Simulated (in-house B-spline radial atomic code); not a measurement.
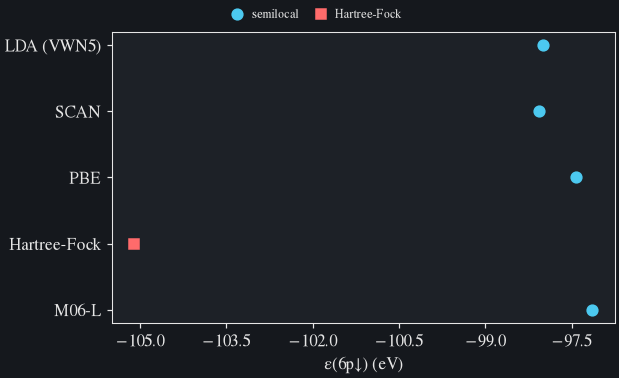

System: the meitnerium ion Mt⁵⁺, configuration [Rn] 5f14 6d4 (high spin). All runs are non-relativistic, spin-polarised and spherical, computed with an in-house B-spline radial code. Hartree-Fock is the average over the configuration. The plot shows the eigenvalue (eV) of the 6p down orbital by 5 methods.

Question: Rank the methods.

Answer: The deepest is Hartree-Fock (−105.1) and the shallowest M06-L (−97.15), a spread of 7.95 eV. In order (eV): Hartree-Fock (−105.1), SCAN (−98.08), LDA (VWN5) (−97.99), PBE (−97.42), M06-L (−97.15). On the whole, exact exchange removes self-interaction and deepens occupied levels.

Timing: 5 timed runs behind this needed 0.27 to 0.67 s of wall time each (median 0.47 s), on one thread (processor not recorded).
